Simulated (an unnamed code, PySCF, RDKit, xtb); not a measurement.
# Solving CuSi2H4F, step by step, part 2 of 2

Given the formula CuSi2H4F and nothing else, which arrangement of the atoms is the most stable in the gas at 298.15 K, and what are its properties?

xtb, the unnamed code and PySCF; isolated molecules. The steps go on from the part before.

## (11) c503a at CCSD(T)/def2-SVP

input.yaml

```yaml
crystal:
  periodic: [false, false, false]
  atoms:
    - {symbol: Cu, position_ang: [2.113442, 1.242358, -0.883469]}
    - {symbol: F, position_ang: [2.169310, -2.001046, -0.622684]}
    - {symbol: Si, position_ang: [1.352137, -0.688178, -0.056421]}
    - {symbol: Si, position_ang: [-0.898451, -0.918191, -0.672158]}
    - {symbol: H, position_ang: [1.424402, -0.778620, 1.440663]}
    - {symbol: H, position_ang: [-1.628217, 0.268517, -0.115679]}
    - {symbol: H, position_ang: [-1.039457, -0.879503, -2.161921]}
    - {symbol: H, position_ang: [-1.566501, -2.161037, -0.170086]}
basis:
  gaussian:
    orbitals: def2-SVP
total_charge: 0
correlation:
  method: ccsd_t
  frozen_orbitals: {Cu: 5, H: 0, F: 1, Si: 5}
```

Started as:

```sh
dft run input.yaml --threads 1 --pin off --max-ram 2610MiB --events-out events.jsonl --progress --plain --runs-dir runs
```

What it wrote, shortened:

```text
Warning: RAYON_NUM_THREADS=1 ignored (pool sized by the plan → 1); use --threads N
Functional definition: HF
  name "HF"
[...]
1014 factors; integrals over basis functions are off by at most 1.1e-3 eV
[...]
mean field -63078.89092525 eV, -2318.1064850950 hartree, gradient 1.5e-6 eV, S^2 0.000000; 0 other end points of the search recorded, 0 dependent functions left out
16 core orbitals not correlated, not the lowest: weight in the atoms' cores, before any rotation towards them, 1.000 or more for the frozen orbitals, at most 0.000 for the correlated occupied ones
reference -63078.89092525 eV, -2318.1064850950 hartree; 19, 19 occupied and 66, 66 virtual orbitals, 1014 factors
second order -21.03256636 eV of doubles, -0.00000000 eV of singles
cycle   1  -19.79580503 eV  change     1.2e0 eV  update   1.8e-1
[...]
cycle  15  -20.96217904 eV  change   -2.6e-5 eV  update   1.5e-5
perturbative correction -0.73955758 eV, -0.0271782397 hartree
Total energy: -63100.59266187 eV, -2318.9040092057 hartree
```

Run time: 48 s. Hardware: 1 thread of AMD EPYC (Zen 3), shared host.

## (12) Putting it together

Energies in kcal/mol from c036a; G adds the thermal terms to the CCSD(T)/def2-SVP + MP2/def2-TZVPP - MP2/def2-SVP energy.

```csv
label,SMILES,spin,PBE0-D3(BJ)/def2-SVP,HF/def2-SVP,MP2/def2-SVP,CCSD(T)/def2-SVP + MP2/def2-TZVPP - MP2/def2-SVP,G,share at equilibrium,T1
c036a,F[SiH2][SiH2][Cu],singlet,0.0,0.0,0.0,0.0,0.0,99.7 %,0.022
c503a,F[Si@H]([SiH3])[Cu],singlet,3.2,4.9,4.7,3.2,3.4,0.3 %,0.024
```

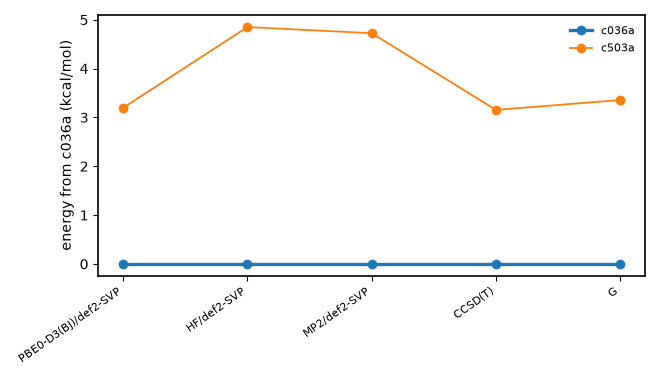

The finalists at each level, measured from c036a.

Lowest found: c036a, `F[SiH2][SiH2][Cu]`, a singlet of point group C1. Bond lengths: F2–Si3 1.640 Å, Cu1–Si4 2.230 Å, Si3–Si4 2.335 Å, Si3–H5 1.497 Å, Si3–H6 1.496 Å, Si4–H7 1.502 Å, Si4–H8 1.501 Å. Some angles: F2–Si3–Si4 108.6°, Cu1–Si4–Si3 104.9°, F2–Si3–H5 107.0°, F2–Si3–H6 106.5°, Si4–Si3–H5 110.0°, Si4–Si3–H6 116.0°, Cu1–Si4–H7 114.7°, Cu1–Si4–H8 114.2°, Si3–Si4–H7 106.5°, Si3–Si4–H8 109.2°.

```xyz
8

Cu   -1.6125    2.4653   -2.3811
F     0.0961    1.2223    0.6773
Si    0.3212    0.0753   -0.4724
Si   -1.3766    0.2705   -2.0630
H     1.6495    0.3458   -1.1070
H     0.4007   -1.2346    0.2455
H    -0.9171   -0.4924   -3.2731
H    -2.6116   -0.4144   -1.5542
```

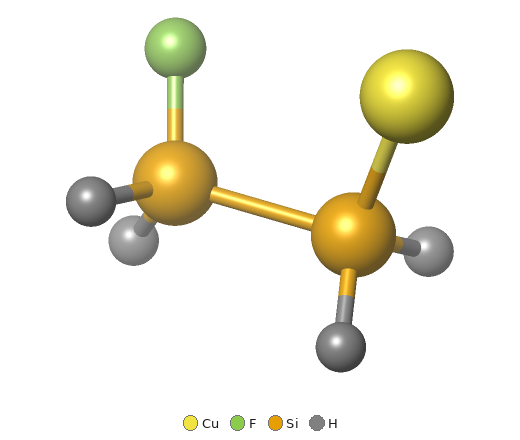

The lowest structure found, seen from a chosen angle (copper yellow, fluorine green, silicon amber, hydrogen grey).

## (13) Density, orbitals and dipole (PBE0/def2-TZVPD)

input.yaml

```yaml
basis:
  gaussian:
    orbitals: def2-TZVPD
crystal:
  periodic: [false, false, false]
  atoms:
    - {symbol: Cu, position_ang: [-1.612519, 2.465279, -2.381097]}
    - {symbol: F, position_ang: [0.096120, 1.222318, 0.677291]}
    - {symbol: Si, position_ang: [0.321168, 0.075310, -0.472395]}
    - {symbol: Si, position_ang: [-1.376558, 0.270475, -2.062976]}
    - {symbol: H, position_ang: [1.649524, 0.345792, -1.106998]}
    - {symbol: H, position_ang: [0.400685, -1.234564, 0.245489]}
    - {symbol: H, position_ang: [-0.917122, -0.492385, -3.273052]}
    - {symbol: H, position_ang: [-2.611626, -0.414380, -1.554193]}
output:
  forces: true
  orbitals: {seedname: orbitals}
hamiltonian:
  xc: {name: PBE0}
```

Started as:

```sh
dft run input.yaml --threads 1 --pin off --max-ram 2610MiB --events-out events.jsonl --progress --plain --runs-dir runs
```

What it wrote, shortened:

```text
Warning: RAYON_NUM_THREADS=1 ignored (pool sized by the plan → 1); use --threads N
[... 2 set-up lines as earlier in the session ...]
[...]
1541 factors; their error is unknown
[...]
mean field -63165.57825938 eV, -2321.2921858654 hartree, gradient 4.0e-5 eV, S^2 0.000000; 0 other end points of the search recorded, 0 dependent functions left out
[...]
reference -63165.57830579 eV, -2321.2921875710 hartree; 35, 35 occupied and 175, 175 virtual orbitals, 1541 factors
Total energy: -63165.57830579 eV, -2321.2921875710 hartree
Atom 0 at    -1.612519     2.465279    -2.381097 Å, force    -0.057056     0.159320    -0.062656 eV/Å
Atom 1 at     0.096120     1.222318     0.677291 Å, force     0.124067    -0.510883    -0.467165 eV/Å
Atom 2 at     0.321168     0.075310    -0.472395 Å, force     0.024156     0.359532     0.412381 eV/Å
Atom 3 at    -1.376558     0.270475    -2.062976 Å, force    -0.028031    -0.307787     0.011081 eV/Å
Atom 4 at     1.649524     0.345792    -1.106998 Å, force    -0.106175    -0.011955     0.096714 eV/Å
Atom 5 at     0.400685    -1.234564     0.245489 Å, force    -0.008939     0.135708    -0.032500 eV/Å
Atom 6 at    -0.917122    -0.492385    -3.273052 Å, force    -0.046619     0.090682     0.101049 eV/Å
Atom 7 at    -2.611626    -0.414380    -1.554193 Å, force     0.098596     0.085383    -0.058904 eV/Å
Dipole moment:    -0.159681     0.462105    -0.384495 e Å
```

Wall time 34 s (1 thread of AMD EPYC (Zen 3), shared host); peak memory 0.65 GiB.

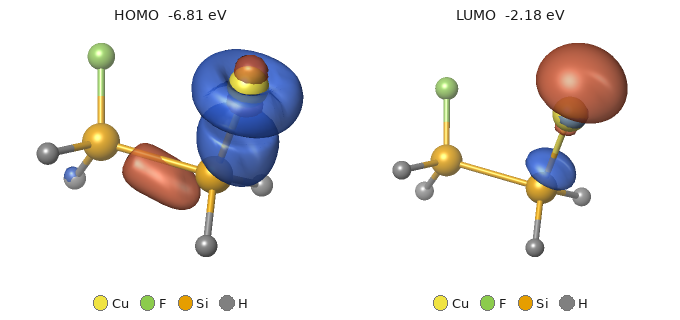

Frontier orbitals of this run, surfaces at ±0.2 Å^-3/2.

## (14) Frequencies after a tight-binding relaxation (GFN2-xTB)

start.xyz

```xyz
8
c036a
Cu    -1.612519     2.465279    -2.381097
F      0.096120     1.222318     0.677291
Si     0.321168     0.075310    -0.472395
Si    -1.376558     0.270475    -2.062976
H      1.649524     0.345792    -1.106998
H      0.400685    -1.234564     0.245489
H     -0.917122    -0.492385    -3.273052
H     -2.611626    -0.414380    -1.554193
```

Started as:

```sh
xtb start.xyz --gfn 2 --ohess tight
```

What it wrote, shortened:

```text
* xtb version 6.7.1
[...]
          :  # basis functions                  38          :
[...]
          :  # electrons                        30          :
[...]
          :  Hamiltonian                  GFN2-xTB          :
[...]
          :  net charge                          0          :
          :  unpaired electrons                  0          :
[...]
   *** convergence criteria satisfied after 14 iterations ***
[...]
   *** GEOMETRY OPTIMIZATION CONVERGED AFTER 130 ITERATIONS ***
[...]
   *** convergence criteria satisfied after 3 iterations ***
[...]
         ::                     SUMMARY                     ::
         :::::::::::::::::::::::::::::::::::::::::::::::::::::
         :: total energy             -14.142798195128 Eh    ::
         :: gradient norm              0.000216638540 Eh/a0 ::
         :: HOMO-LUMO gap              4.064545271707 eV    ::
         ::.................................................::
         :: SCC energy               -14.198963761070 Eh    ::
         :: -> isotropic ES            0.033236657436 Eh    ::
         :: -> anisotropic ES          0.003062076529 Eh    ::
         :: -> anisotropic XC         -0.005931057954 Eh    ::
         :: -> dispersion             -0.005605609838 Eh    ::
         :: repulsion energy           0.056165565942 Eh    ::
         :: add. restraining           0.000000000000 Eh    ::
         :: total charge              -0.000000000000 e     ::
         :::::::::::::::::::::::::::::::::::::::::::::::::::::
[...]
        15        2.0000           -0.3425722              -9.3219 (HOMO)
        16                         -0.1932028              -5.2573 (LUMO)
[...]
     #   Z          covCN         q      C6AA      α(0)
     1  29 Cu       0.946     0.185   147.072    27.661
     2   9 F        0.705    -0.335    12.744     4.215
     3  14 Si       3.483     0.442   102.796    19.660
     4  14 Si       3.709     0.226   104.163    19.544
     5   1 H        0.918    -0.120     6.338     3.938
     6   1 H        0.919    -0.096     5.417     3.640
     7   1 H        0.911    -0.157     8.036     4.434
     8   1 H        0.911    -0.145     7.449     4.269
[...]
          | TOTAL ENERGY              -14.142798195129 Eh   |
          | TOTAL ENTHALPY            -14.099492861581 Eh   |
          | TOTAL FREE ENERGY         -14.140383927630 Eh   |
          | GRADIENT NORM               0.000216632943 Eh/α |
[...]
```

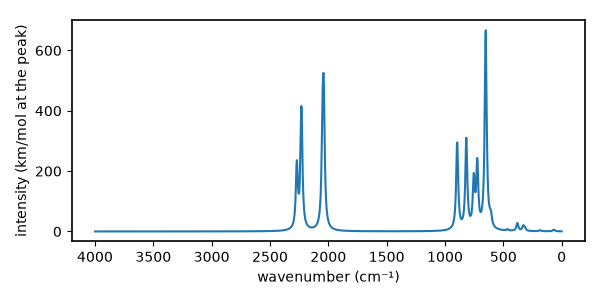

Harmonic infrared spectrum, unscaled, lines broadened by 10 cm⁻¹.

## (15) Electronic excitations (TD-CAM-B3LYP/def2-SVPD)

An in-house driver calls PySCF's response routines at TD-CAM-B3LYP/def2-SVPD; it has no typed input.

What it wrote:

```text
coarse grid: 35456 points
cycle   1  E = -2321.1588072052  dE = -2.104e-01  |g| = 1.327e+00  |ddm| = 3.163e+00
cycle   2  E = -2320.8812278516  dE =  2.776e-01  |g| = 1.807e+00  |ddm| = 2.830e+00
cycle   3  E = -2321.4016827829  dE = -5.205e-01  |g| = 7.521e-02  |ddm| = 1.623e+00
cycle   4  E = -2321.4026689382  dE = -9.862e-04  |g| = 1.571e-02  |ddm| = 1.035e-01
cycle   5  E = -2321.4027401624  dE = -7.122e-05  |g| = 5.259e-03  |ddm| = 3.060e-02
cycle   6  E = -2321.4027499149  dE = -9.753e-06  |g| = 3.483e-03  |ddm| = 1.008e-02
cycle   7  E = -2321.4027531953  dE = -3.280e-06  |g| = 1.021e-03  |ddm| = 5.118e-03
final grid: 69984 points
cycle   8  E = -2321.4027069486  dE = -3.125e-07  |g| = 1.320e-03  |ddm| = 3.216e-03
cycle   9  E = -2321.4027064772  dE =  4.714e-07  |g| = 2.431e-03  |ddm| = 3.130e-03
cycle  10  E = -2321.4027072789  dE = -8.017e-07  |g| = 1.980e-04  |ddm| = 2.163e-03
cycle  11  E = -2321.4027072908  dE = -1.190e-08  |g| = 8.668e-05  |ddm| = 2.552e-04
cycle  12  E = -2321.4027072961  dE = -5.275e-09  |g| = 3.898e-05  |ddm| = 2.369e-04
cycle  13  E = -2321.4027072970  dE = -9.040e-10  |g| = 2.789e-06  |ddm| = 1.066e-04
converged SCF energy = -2321.4027072970

Static polarisability (au): isotropic 91.679, principal 72.538 83.996 118.503

Singlet excitations
state   eV       nm        f      main configurations
  1   3.2591    380.4   0.10477   H->L 0.71, H-6->L 0.10, H-5->L 0.09
  2   3.5812    346.2   0.00004   H-3->L 0.86
  3   3.5824    346.1   0.00008   H-2->L 0.87
  4   3.7299    332.4   0.00286   H-1->L 0.45, H-5->L 0.38
  5   3.8002    326.3   0.00119   H-4->L 0.88
  6   5.0152    247.2   0.16718   H-5->L 0.38, H->L 0.20, H-1->L 0.14
  7   5.1095    242.7   0.08850   H->L+2 0.61, H->L+1 0.13
  8   5.1868    239.0   0.14409   H->L+1 0.59, H->L+2 0.13, H-2->L+2 0.08

Triplet excitations (Tamm-Dancoff, eV): 2.6152 3.3844 3.3860
```

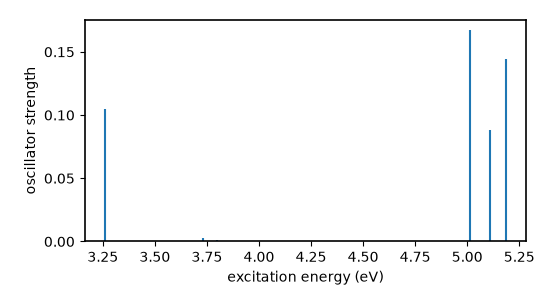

Vertical excitations as sticks.

The roots found:

| excited state | energy (eV) | strength |
| --- | --- | --- |
| 1 | 3.259 | 0.1048 |
| 2 | 3.581 | 0.0000 |
| 3 | 3.582 | 0.0001 |
| 4 | 3.730 | 0.0029 |
| 5 | 3.800 | 0.0012 |
| 6 | 5.015 | 0.1672 |
| 7 | 5.109 | 0.0885 |
| 8 | 5.187 | 0.1441 |

## (16) NMR shieldings (GIAO PBE0/pcSseg-1)

An in-house driver calls PySCF's response routines at GIAO PBE0/pcSseg-1; it has no typed input.

What it wrote:

```text
coarse grid: 35456 points
cycle   1  E = -2319.9208735815  dE =  6.402e-01  |g| = 3.528e+00  |ddm| = 3.229e+00
cycle   2  E = -2316.3002967927  dE =  3.621e+00  |g| = 6.869e+00  |ddm| = 4.988e+00
cycle   3  E = -2320.9158611500  dE = -4.616e+00  |g| = 9.563e-01  |ddm| = 3.821e+00
cycle   4  E = -2320.9596751225  dE = -4.381e-02  |g| = 5.987e-01  |ddm| = 1.039e+00
cycle   5  E = -2321.0148815770  dE = -5.521e-02  |g| = 7.540e-02  |ddm| = 5.067e-01
cycle   6  E = -2321.0157908387  dE = -9.093e-04  |g| = 5.487e-02  |ddm| = 1.528e-01
cycle   7  E = -2321.0163377947  dE = -5.470e-04  |g| = 7.540e-03  |ddm| = 5.097e-02
cycle   8  E = -2321.0163489938  dE = -1.120e-05  |g| = 1.814e-03  |ddm| = 1.069e-02
cycle   9  E = -2321.0163497379  dE = -7.441e-07  |g| = 1.172e-03  |ddm| = 2.809e-03
final grid: 69984 points
cycle  10  E = -2321.0163189862  dE =  5.471e-07  |g| = 3.021e-03  |ddm| = 2.331e-03
cycle  11  E = -2321.0163142497  dE =  4.737e-06  |g| = 8.409e-03  |ddm| = 4.668e-03
cycle  12  E = -2321.0163197694  dE = -5.520e-06  |g| = 2.439e-04  |ddm| = 3.257e-03
cycle  13  E = -2321.0163197856  dE = -1.625e-08  |g| = 3.464e-05  |ddm| = 3.334e-04
cycle  14  E = -2321.0163197860  dE = -3.838e-10  |g| = 1.399e-05  |ddm| = 6.219e-05
converged SCF energy = -2321.0163197860

GIAO shielding tensors (ppm)
atom      isotropic    diamagn.    paramagn.     s11        s22        s33       span
  0 Cu    1915.133    2404.159    -489.027   1688.829   1690.802   2365.766    676.937
  1 F      417.315     471.645     -54.331    372.651    427.283    452.011     79.360
  2 Si     334.308     877.153    -542.845    230.690    330.606    441.628    210.938
  3 Si     465.839     880.032    -414.193    450.175    459.878    487.464     37.289
  4 H       25.809      28.521      -2.712     22.393     24.671     30.362      7.970
  5 H       25.390      28.636      -3.246     21.676     24.415     30.079      8.404
  6 H       28.296      28.001       0.295     24.894     25.340     34.654      9.760
  7 H       28.024      28.507      -0.483     24.595     25.005     34.472      9.876
```

Isotropic shieldings, averaged over atoms that the bond graph makes equivalent (absolute, not shifts):

```csv
atoms,shielding (ppm)
Cu1,1915.1
F2,417.3
Si3,334.3
Si4,465.8
"H5, H6",25.60
"H7, H8",28.16
```

## (17) The cation at the same geometry (PBE0/def2-TZVPD)

input.yaml: that of step 13 with these lines changed.

```diff
@@ -1,4 +1 @@
-basis:
-  gaussian:
-    orbitals: def2-TZVPD
 crystal:
@@ -14,6 +11,6 @@
     - {symbol: H, position_ang: [-2.611626, -0.414380, -1.554193]}
-output:
-  forces: true
-  orbitals: {seedname: orbitals}
-hamiltonian:
-  xc: {name: PBE0}
+basis:
+  gaussian: {orbitals: def2-TZVPD}
+total_charge: 1
+magnetization: {spin_polarized: true, initial_magnetization: 1}
+hamiltonian: {xc: pbe0}
```

Started as:

```sh
dft run input.yaml --threads 1 --pin off --max-ram 2610MiB --events-out events.jsonl --progress --plain --runs-dir runs
```

What it wrote:

```text
Warning: RAYON_NUM_THREADS=1 ignored (pool sized by the plan → 1); use --threads N
[... 2 set-up lines as earlier in the session ...]
  parameter a = 0.25
  parameter kappa = 0.804
  parameter beta = 0.06672455060314922
  exchange = (1 - a)*pbe_x(kappa = kappa, mu = beta*pi^2/3) + a*exact_x
  correlation = pbe_c(beta = beta)
1541 factors; their error is unknown
mean field evaluation 1: about -63139.9278 eV, gradient 9.7e1 eV
mean field evaluation 2: about -62175.2231 eV, gradient 4.2e2 eV
mean field evaluation 4: about -63149.9235 eV, gradient 4.6e1 eV
mean field evaluation 8: about -63156.7051 eV, gradient 2.3e0 eV
mean field evaluation 16: about -63156.8628 eV, gradient 1.1e-2 eV
mean field evaluation 32: about -63156.8379 eV, gradient 1.8e0 eV
mean field -63156.86281433 eV, -2320.9718991673 hartree, gradient 3.9e-5 eV, S^2 0.759358; 2 other end points of the search recorded, 0 dependent functions left out
reference -63156.86286372 eV, -2320.9719009826 hartree; 35, 34 occupied and 175, 176 virtual orbitals, 1541 factors
Total energy: -63156.86286372 eV, -2320.9719009826 hartree
```

It took 81 s on 1 thread of AMD EPYC (Zen 3), shared host; peak memory 0.79 GiB.

Difference from the parent: 8.72 eV.

## (18) The anion at the same geometry (PBE0/def2-TZVPD)

input.yaml: that of step 17 with these lines changed.

```diff
@@ -12,5 +12,11 @@
 basis:
-  gaussian: {orbitals: def2-TZVPD}
-total_charge: 1
-magnetization: {spin_polarized: true, initial_magnetization: 1}
-hamiltonian: {xc: pbe0}
+  gaussian:
+    orbitals: def2-TZVPD
+total_charge: -1
+magnetization:
+  spin_polarized: true
+  initial_magnetization: 1
+hamiltonian:
+  xc: {name: PBE0}
+scf:
+  lower_state_search: "off"
```

Started as:

```sh
dft run input.yaml --threads 1 --pin off --max-ram 2610MiB --events-out events.jsonl --progress --plain --runs-dir runs
```

What it wrote, shortened:

```text
Warning: RAYON_NUM_THREADS=1 ignored (pool sized by the plan → 1); use --threads N
[... 2 set-up lines as earlier in the session ...]
[...]
1541 factors; their error is unknown
[...]
mean field -63166.34144122 eV, -2321.3202322807 hartree, gradient 9.9e-6 eV, S^2 0.753364; 0 other end points of the search recorded, 0 dependent functions left out
reference -63166.34149045 eV, -2321.3202340900 hartree; 36, 35 occupied and 174, 175 virtual orbitals, 1541 factors
Total energy: -63166.34149045 eV, -2321.3202340900 hartree
Checks for a lower state left out: stability, starts, cluster_reference, orbital_swaps, neighbouring_geometries, increment
```

Wall time 35 s (1 thread of AMD EPYC (Zen 3), shared host); peak memory 0.69 GiB.

Parent less the species with the added electron: 0.76 eV.

## (19) The triplet at the same geometry (PBE0/def2-TZVPD)

input.yaml: that of step 18 with these lines changed.

```diff
@@ -12,11 +12,4 @@
 basis:
-  gaussian:
-    orbitals: def2-TZVPD
-total_charge: -1
-magnetization:
-  spin_polarized: true
-  initial_magnetization: 1
-hamiltonian:
-  xc: {name: PBE0}
-scf:
-  lower_state_search: "off"
+  gaussian: {orbitals: def2-TZVPD}
+magnetization: {spin_polarized: true, initial_magnetization: 2}
+hamiltonian: {xc: {name: PBE0}}
```

Started as:

```sh
dft run input.yaml --threads 1 --pin off --max-ram 2610MiB --events-out events.jsonl --progress --plain --runs-dir runs
```

What it wrote, shortened:

```text
Warning: RAYON_NUM_THREADS=1 ignored (pool sized by the plan → 1); use --threads N
[... 7 set-up lines as earlier in the session ...]
1541 factors; their error is unknown
mean field evaluation 1: about -63158.7224 eV, gradient 4.2e1 eV
mean field evaluation 2: about -63089.6828 eV, gradient 2.0e2 eV
mean field evaluation 4: about -63162.3173 eV, gradient 1.4e1 eV
mean field evaluation 8: about -63162.7059 eV, gradient 8.3e-1 eV
mean field evaluation 16: about -63162.8382 eV, gradient 9.7e-3 eV
mean field evaluation 32: about -63162.7429 eV, gradient 6.6e0 eV
mean field -63162.83822839 eV, -2321.1914915839 hartree, gradient 4.7e-5 eV, S^2 2.005056; 6 other end points of the search recorded, 0 dependent functions left out
reference -63162.83827386 eV, -2321.1914932548 hartree; 36, 34 occupied and 174, 176 virtual orbitals, 1541 factors
Total energy: -63162.83827386 eV, -2321.1914932548 hartree
```

Run time: 1.9 min. Hardware: 1 thread of AMD EPYC (Zen 3), shared host; peak memory 0.83 GiB.

It lies 2.74 eV above the singlet.

## (20) Results

This closing draws on all 2 parts.

```
                                                       quantity                                                                     value
                                         lowest structure found                                            F[SiH2][SiH2][Cu], singlet, C1
                                                  next finalist                    F[Si@H]([SiH3])[Cu], singlet, 3.4 kcal/mol higher in G
                      share at equilibrium, among the finalists                                                                    99.7 %
                                                         funnel  30 starts, 24 minima at GFN2-xTB, 11 screening runs, 3 relaxed, 2 ranked
harmonic wavenumbers, lowest and highest (PBE0-D3(BJ)/def2-SVP)                                                          33 and 2222 cm⁻¹
                            rotational constants, same geometry                                             0.1578, 0.04523, 0.03714 cm⁻¹
                                dipole moment (PBE0/def2-TZVPD)                                                                    2.99 D
                                  HOMO energy (PBE0/def2-TZVPD)                                                                  -6.81 eV
                                  LUMO energy (PBE0/def2-TZVPD)                                                                  -2.18 eV
                                HOMO–LUMO gap (PBE0/def2-TZVPD)                                                                   4.63 eV
                     lowest excitation (TD-CAM-B3LYP/def2-SVPD)                                                       3.26 eV (f = 0.105)
            lowest triplet excitation, same level, Tamm-Dancoff                                                                   2.62 eV
                                     vertical ionisation energy                                                                   8.72 eV
                                     vertical electron affinity                                                                   0.76 eV
                                  vertical triplet less singlet                                                                  +2.74 eV
```

The lowest structure found is `F[SiH2][SiH2][Cu]`. Among the finalists first place is clear (3.4 kcal/mol); structures outside the list aren't covered. PBE0-D3(BJ)/def2-SVP, HF/def2-SVP and MP2/def2-SVP already put its bonding pattern lowest among the structures in one piece. A large T1 diagnostic among the finalists warns that one reference determinant may not suffice. It concerns: the winner; the finalist F[Si@H]([SiH3])[Cu] (singlet). 2 minima inside the window were never screened. The search is not exhaustive (a finite list of starts, one conformer a finalist), so a lower isomer can't be ruled out. Patterns outside the rules of the enumeration were met only by chance.
